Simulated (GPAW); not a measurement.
**Fe2 Mo8 Fe2 001: parallel and opposed starts**

Does Fe2 Mo8 Fe2 001 prefer parallel or opposed moments, or none?

Method: PBE; plane waves with GPAW's PAW setups, scalar-relativistic, in GPAW 26.7.0.

## 1. The starting structure

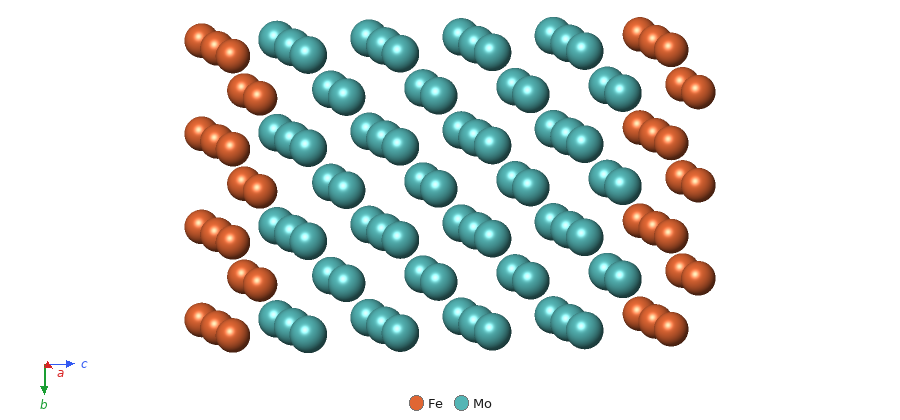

Start, viewed from the side, with the c axis across the page; iron orange, molybdenum teal. 2×3×1 cells are drawn. Some periodic images of atoms are drawn too.

The cell holds 12 atoms: 4 Fe and 8 Mo. Its edges and angles: a = 3.147 Å, b = 3.147 Å, c = 28.160 Å, α = 90.0°, β = 90.0°, γ = 90.0°. ideal sites on the substrate's mesh, layer spacings from atomic volumes, unrelaxed, 12 A of vacuum. Vacuum lies along c.

Coordinates:

```cif
data_structure
_symmetry_space_group_name_H-M 'P 1'
_symmetry_Int_Tables_number 1
_cell_length_a 3.1470
_cell_length_b 3.1470
_cell_length_c 28.1598
_cell_angle_alpha 90.000
_cell_angle_beta 90.000
_cell_angle_gamma 90.000
_cell_volume 278.88
loop_
_atom_site_label
_atom_site_type_symbol
_atom_site_fract_x
_atom_site_fract_y
_atom_site_fract_z
_atom_site_occupancy
Fe1 Fe 0.00000 0.00000 0.21307 1
Fe2 Fe 0.50000 0.50000 0.25538 1
Mo3 Mo 0.00000 0.00000 0.30447 1
Mo4 Mo 0.50000 0.50000 0.36034 1
Mo5 Mo 0.00000 0.00000 0.41620 1
Mo6 Mo 0.50000 0.50000 0.47207 1
Mo7 Mo 0.00000 0.00000 0.52793 1
Mo8 Mo 0.50000 0.50000 0.58380 1
Mo9 Mo 0.00000 0.00000 0.63966 1
Mo10 Mo 0.50000 0.50000 0.69553 1
Fe11 Fe 0.00000 0.00000 0.74462 1
Fe12 Fe 0.50000 0.50000 0.78693 1
```

## 2. Start 1: ferro ++++

Parallel moments need no larger cell; this start tests for a ferromagnetic state only.

The input, order1.py:

```python
import json
import numpy as np
from ase import Atoms
from ase.parallel import paropen, parprint
from gpaw import GPAW

atoms = Atoms(['Fe', 'Fe', 'Mo', 'Mo', 'Mo', 'Mo', 'Mo', 'Mo', 'Mo', 'Mo', 'Fe', 'Fe'],
    cell=[[3.147, 0.0, 0.0],
         [0.0, 3.147, 0.0],
         [0.0, 0.0, 28.159766]],
    scaled_positions=[[0.0, 0.0, 0.21307],
         [0.5, 0.5, 0.255382],
         [0.0, 0.0, 0.30447],
         [0.5, 0.5, 0.360336],
         [0.0, 0.0, 0.416202],
         [0.5, 0.5, 0.472067],
         [0.0, 0.0, 0.527933],
         [0.5, 0.5, 0.583798],
         [0.0, 0.0, 0.639664],
         [0.5, 0.5, 0.69553],
         [0.0, 0.0, 0.744618],
         [0.5, 0.5, 0.78693]],
    pbc=True,
    magmoms=[2.6, 2.6, 0.0, 0.0, 0.0, 0.0, 0.0, 0.0, 0.0, 0.0, 2.6, 2.6])
atoms.calc = GPAW(mode={'name': 'pw', 'ecut': 450},
    xc='PBE',
    kpts={'size': (20, 20, 1), 'gamma': True},
    occupations={'name': 'fermi-dirac', 'width': 0.05},
    convergence={'density': 1e-05, 'energy': 1e-05},
    maxiter=200,
    mixer={'name': 'pulay', 'beta': 0.03, 'nmaxold': 8, 'weight': 100},
    symmetry={'tolerance': 1e-4},
    txt='order1.txt')
e = atoms.get_potential_energy(force_consistent=True)
res = {'free_energy': e, 'energy_sigma0': atoms.get_potential_energy(), 'fermi_energy': atoms.calc.get_fermi_level()}
res['moments'] = atoms.get_magnetic_moments().tolist()
res['total'] = atoms.get_magnetic_moment()
parprint('site moments (muB):', np.round(res['moments'], 3))
parprint(f"total moment: {res['total']:.3f} muB")
parprint(f'free energy: {e:.6f} eV')
atoms.calc.write('order1.gpw')
with paropen('results.json', 'w') as f:
    json.dump(res, f)
```

Run with:

```console
> OMP_NUM_THREADS=1 mpirun -n 8 gpaw python order1.py > order1.log
```

Numbers of over 12 decimals in the logs are rounded to 6 here.

Log:

```text
site moments (muB): [ 2.81   1.979 -0.204 -0.026 -0.036 -0.003 -0.003 -0.036 -0.026 -0.204
  1.979  2.81 ]
total moment: 9.150 muB
free energy: -122.298707 eV

--- order1.txt ---
Input parameters:
  mode=PW(ecut=450),
  convergence={'density': 1e-05, 'energy': 1e-05},
  kpts=MonkhorstPack(size=(20, 20, 1), gamma=True),
  maxiter=200,
  mixer=Pulay(name='pulay', nmaxold=8, beta=0.03, weight=100, sigma=0.015, g_ss=None),
  occupations=Occupations(name='fermi-dirac', width=0.05),
  symmetry=Symmetry(tolerance=0.0001),
  xc=XC(name='PBE')

Diagonalizing LCAO Hamiltonian
Converting LCAO to pw mode
   .-------.
  /|       |
 * |       |
 | |       |
 | |       |
 | |       |
 | |       |
 | |       |
 | |  Fe   |
 | |       |
 | |       |
 Fe|       |
 | |  Mo   |
 | |       |
 | |       |
 Mo|       |
 | |  Mo   |
 | |       |
 | |       |
 Mo|  Mo   |
 | |       |
 | |       |
 Mo|       |
 | |  Mo   |
 | |       |
 | |       |
 Mo|       |
 | |  Fe   |
 | |       |
 | |       |
 Fe|       |
 | |       |
 | |       |
 | |       |
 | |       |
 | .-------.
 |/       /
 *-------*

Atoms  # Å, Bohr magnetons
|    | symbol |        x |        y |         z |    initial magnetic moments |
|----|--------|----------|----------|-----------|-----------------------------|
|  0 |     Fe | 0.000000 | 0.000000 |  6.000001 | ( 0.0000,  0.0000,  2.6000) |
|  1 |     Fe | 1.573500 | 1.573500 |  7.191497 | ( 0.0000,  0.0000,  2.6000) |
|  2 |     Mo | 0.000000 | 0.000000 |  8.573804 | ( 0.0000,  0.0000,  0.0000) |
|  3 |     Mo | 1.573500 | 1.573500 | 10.146977 | ( 0.0000,  0.0000,  0.0000) |
|  4 |     Mo | 0.000000 | 0.000000 | 11.720151 | ( 0.0000,  0.0000,  0.0000) |
|  5 |     Mo | 1.573500 | 1.573500 | 13.293296 | ( 0.0000,  0.0000,  0.0000) |
|  6 |     Mo | 0.000000 | 0.000000 | 14.866470 | ( 0.0000,  0.0000,  0.0000) |
|  7 |     Mo | 1.573500 | 1.573500 | 16.439615 | ( 0.0000,  0.0000,  0.0000) |
|  8 |     Mo | 0.000000 | 0.000000 | 18.012789 | ( 0.0000,  0.0000,  0.0000) |
|  9 |     Mo | 1.573500 | 1.573500 | 19.585962 | ( 0.0000,  0.0000,  0.0000) |
| 10 |     Fe | 0.000000 | 0.000000 | 20.968269 | ( 0.0000,  0.0000,  2.6000) |
| 11 |     Fe | 1.573500 | 1.573500 | 22.159765 | ( 0.0000,  0.0000,  2.6000) |

Unit cell  # Å
| periodic |        x |        y |         z |   lengths |    angles |
|----------|----------|----------|-----------|-----------|-----------|
|      yes | 3.147000 | 0.000000 |  0.000000 |  3.147000 | 90.000000 |
|      yes | 0.000000 | 3.147000 |  0.000000 |  3.147000 | 90.000000 |
|      yes | 0.000000 | 0.000000 | 28.159766 | 28.159766 | 90.000000 |

Number of symmetries: 8

BZ-sampling:
  Number of BZ points: 400
  Number of IBZ points: 66

  Monkhorst-Pack size: [20, 20, 1]
  Monkhorst-Pack shift: [0.025, 0.025, 0.0]

K-points  # in reciprocal-cell coordinates
|     |                                coordinates |     weight |
|-----|--------------------------------------------|------------|
|   0 | ( -0.00000000,  -0.00000000,   0.00000000) | 0.00250000 |
|   1 | (  0.05000000,  -0.00000000,   0.00000000) | 0.01000000 |
|   2 | (  0.05000000,   0.05000000,   0.00000000) | 0.01000000 |
|   3 | (  0.10000000,  -0.00000000,   0.00000000) | 0.01000000 |
|   4 | (  0.10000000,   0.05000000,   0.00000000) | 0.02000000 |
|   5 | (  0.10000000,   0.10000000,   0.00000000) | 0.01000000 |
|   6 | (  0.15000000,  -0.00000000,   0.00000000) | 0.01000000 |
|   7 | (  0.15000000,   0.05000000,   0.00000000) | 0.02000000 |
|   8 | (  0.15000000,   0.10000000,   0.00000000) | 0.02000000 |
|   9 | (  0.15000000,   0.15000000,   0.00000000) | 0.01000000 |
| ... |                                            |            |
|  65 | (  0.50000000,   0.50000000,   0.00000000) | 0.00250000 |

Plane wave coefficients: 6129
Cutoff: 450.000000 eV

Spin-components: 2 (collinear spins)
Bands:           97
Projectors:      72
Spin-degeneracy: 1
Datatype:        complex128

Parallelization:
  kpt:    8
  domain: 1
  band:   1

Density:
  Valence electrons: 144.0
  Components: 2
  Grid points: [ 16  16 140]
  Charge: 0.0  # |e|

Potential:
  Grid points: [ 16  16 140]

species:
  Fe:
    name:    Iron
    Z:       26.0
    valence: 8
    core:    18
    charge:  0.0  # [|e|]
    compensation charges:
      type: gauss
      rc: 0.33  # [Å]
      lmax: 2
    cutoffs:
      filter: 2.06  # [Å]
      core: 2.67  # [Å]
    projectors
    | kind |    occ | energy [eV] | rcut [Å] |
    |------|--------|-------------|----------|
    |   4s |  2.000 |      -5.291 |    1.164 |
    |   4p |  0.000 |      -1.326 |    1.058 |
    |   3d |  6.000 |      -7.505 |    1.058 |
    |    s |        |      21.920 |    1.164 |
    |    p |        |      25.885 |    1.058 |
    |    d |        |      19.706 |    1.058 |

    Using partial waves for Fe as LCAO basis

  Mo:
    name:    Molybdenum
    Z:       42.0
    valence: 14
    core:    28
    charge:  0.0  # [|e|]
    compensation charges:
      type: gauss
      rc: 0.38  # [Å]
      lmax: 2
    cutoffs:
      filter: 2.16  # [Å]
      core: 1.42  # [Å]
    projectors
    | kind |    occ | energy [eV] | rcut [Å] |
    |------|--------|-------------|----------|
    |   4s |  2.000 |     -64.307 |    1.238 |
    |   5s |  1.000 |      -4.084 |    1.238 |
    |   4p |  6.000 |     -38.491 |    1.296 |
    |   5p |  0.000 |      -1.044 |    1.296 |
    |   4d |  5.000 |      -3.754 |    1.296 |
    |    d |        |      23.458 |    1.296 |

    Using partial waves for Mo as LCAO basis

Reference energy: -1019550.399452  # eV

eigensolver:
  PPCG
  Converge bands: occupied
  niter=2

density mixing:
  Pulay-Mixer
  Linear mixing parameters: 0.03
  Old densities: 8
  Fourier metric: weight=100, sigma=0.015

occupation numbers:
  Fermi-Dirac:
    width: 0.0500  # eV

poisson solver:
  ecut: 3600.000000  # eV

xc functional:
  name: PBE with 2 nearest neighbor stencil

convergence criteria:
- Maximum integral of absolute [dens]ity change: 1e-05 electrons / valence electron
- Maximum [total energy] change in last 3 cyles: 1e-05 eV / valence electron
- Maximum integral of absolute [eigenst]ate change: 4e-08 eV^2 / valence electron
maximum number of iterations: 200

SCF iterations
|iter     |      energy | eigst |  dens |  magmom |
|---------|-------------|-------|-------|---------|
|iter:   1|       0s | -134.672842 | +0.54 |       | +10.4212|
|iter:   2|      17s | -137.693932 | -0.65 | -0.79 | +10.2966|
|iter:   3|      34s | -130.206517 | -1.19 | -0.84 | +10.2990|
|iter:   4|      51s | -128.072374 | -1.76 | -0.93 | +10.2090|
|iter:   5|      68s | -124.067490 | -0.99 | -1.00 |  +9.9504|
|iter:   6|      84s | -122.748698 | -1.24 | -1.16 |  +9.7890|
|iter:   7|     101s | -122.703268 | -2.02 | -1.30 |  +9.7506|
|iter:   8|     118s | -122.247691 | -2.18 | -1.30 |  +9.7012|
|iter:   9|     135s | -122.152684 | -1.84 | -1.40 |  +9.5950|
|iter:  10|     152s | -122.083296 | -2.71 | -1.56 |  +9.6022|
[... 35 iterations left out ...]
|iter:  46|     755s | -122.249118c| -7.41c| -4.23 |  +9.1545|
|iter:  47|     767s | -122.249118c| -7.74c| -4.27 |  +9.1540|
|iter:  48|     778s | -122.249123c| -7.57c| -4.33 |  +9.1529|
|iter:  49|     786s | -122.249123c| -7.69c| -4.41 |  +9.1521|
|iter:  50|     794s | -122.249125c| -7.74c| -4.54 |  +9.1514|
|iter:  51|     802s | -122.249124c| -7.66c| -4.66 |  +9.1511|
|iter:  52|     811s | -122.249124c| -7.93c| -4.83 |  +9.1510|
|iter:  53|     819s | -122.249124c| -7.98c| -4.88 |  +9.1507|
|iter:  54|     827s | -122.249125c| -8.00c| -4.94 |  +9.1502|
|iter:  55|     835s | -122.249126c| -8.13c| -5.02c|  +9.1500|

Converged in 55 steps
Energy contributions relative to reference atoms: (reference = -1019550.399452)

Energy contributions:
  Kinetic:         -70.523729
  Coulomb:          30.953197
  Zero:             -1.556926
  External:          0.000000
  Xc:              -81.072088
  Entropy:          -0.099161
  Spinorbit:         0.000000
  ----------------------------
  Free energy:    -122.298707
  Extrapolated:   -122.249126

dipole moment: (-62.445543, -62.445543, -0.000530)  # |e|*Ang

Total magnetic moment: (0.000000, 0.000000, 9.150011)

Local magnetic moments
|        x |        y |         z |
|----------|----------|-----------|
| 0.000000 | 0.000000 |  2.810144 |  # Fe   0
| 0.000000 | 0.000000 |  1.978708 |  # Fe   1
| 0.000000 | 0.000000 | -0.203987 |  # Mo   2
| 0.000000 | 0.000000 | -0.025958 |  # Mo   3
| 0.000000 | 0.000000 | -0.036464 |  # Mo   4
| 0.000000 | 0.000000 | -0.003413 |  # Mo   5
| 0.000000 | 0.000000 | -0.003413 |  # Mo   6
| 0.000000 | 0.000000 | -0.036465 |  # Mo   7
| 0.000000 | 0.000000 | -0.025958 |  # Mo   8
| 0.000000 | 0.000000 | -0.203987 |  # Mo   9
| 0.000000 | 0.000000 |  1.978708 |  # Fe  10
| 0.000000 | 0.000000 |  2.810144 |  # Fe  11

Fermi level: 6.360
Eigenvalues  # (at kpt = [-0.000, -0.000, 0.000])
| band index |      eig [eV] | occ [0-1] |      eig [eV] | occ [0-1] |
|------------|---------------|-----------|---------------|-----------|
|          0 |       -54.930 |     1.000 |       -54.944 |     1.000 |
|        ... |               |           |               |           |
|         67 |         5.107 |     1.000 |         6.023 |     0.999 |
|         68 |         5.130 |     1.000 |         6.244 |     0.911 |
|         69 |         5.144 |     1.000 |         6.244 |     0.911 |
|         70 |         5.252 |     1.000 |         6.351 |     0.545 |
|         71 |         5.346 |     1.000 |         6.466 |     0.107 |
|         72 |         5.346 |     1.000 |         6.468 |     0.105 |
|         73 |         5.370 |     1.000 |         6.677 |     0.002 |
|         74 |         5.753 |     1.000 |         6.692 |     0.001 |
|         75 |         5.802 |     1.000 |         6.692 |     0.001 |
|         76 |         5.802 |     1.000 |         6.933 |     0.000 |
|         77 |         6.092 |     0.995 |         7.237 |     0.000 |
|         78 |         6.374 |     0.429 |         7.237 |     0.000 |
|         79 |         6.514 |     0.044 |         7.381 |     0.000 |
|         80 |         6.514 |     0.044 |         7.441 |     0.000 |
|         81 |         6.960 |     0.000 |         7.810 |     0.000 |
|        ... |               |           |               |           |
|         96 |         9.766 |     0.000 |         9.891 |     0.000 |

No gap
No difference between direct/indirect transitions
```

Elapsed: 14 min, on 8 MPI ranks of Arm Neoverse V2, shared host; peak memory 3.4 GiB.

Spin moment in the augmentation sphere by atom:

| atom | spin moment in the augmentation sphere (μB) |
| --- | --- |
| Fe1 | 2.81 |
| Fe2 | 1.98 |
| Mo3 | -0.20 |
| Mo4 | -0.03 |
| Mo5 | -0.04 |
| Mo6 | 0.00 |
| Mo7 | 0.00 |
| Mo8 | -0.04 |
| Mo9 | -0.03 |
| Mo10 | -0.20 |
| Fe11 | 1.98 |
| Fe12 | 2.81 |

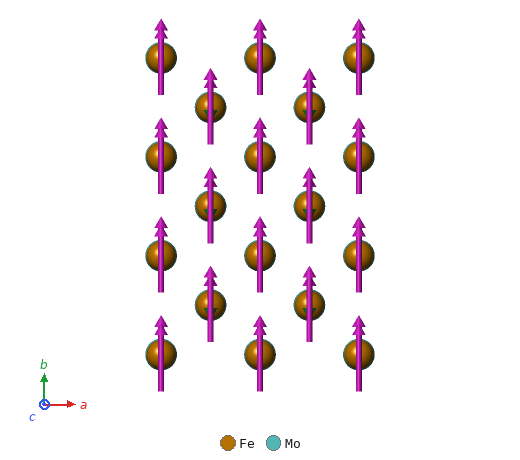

Spin moment in the augmentation sphere as arrows, the longest 2.81 μB. Up and down stand for the sign. Arrows give size and sign along the axis of quantisation, drawn up and down the page. Each arrow also spans its atom, so small moments look longer than they are. The two directions have two colours. 2×3×1 cells are drawn. Some periodic images of atoms are drawn too.

Numbers from this step:

```yaml
net_moment: 9.150 μB
final_state: ferromagnetic
```

After 55 cycles the largest moment stands at 2.81 μB.

(Part 1 of 2 ends here.)

[Logs and program files are shortened in this print: banners, set-up blocks, solver, clock and traceback lines can be left out without a mark of their own.]

[Logs are printed without paths, hosts, clocks, repeated set-up lines and the standing remarks that a program may print on its own settings, such as how far it seeks lower states.]

[Hosts, paths, dates, database ids (printed as entryN), source tags and the programs' standing remarks are cut or masked in the printed files.]

[Where a cell is said to come from a database of computed structures, the database is the Materials Project.]
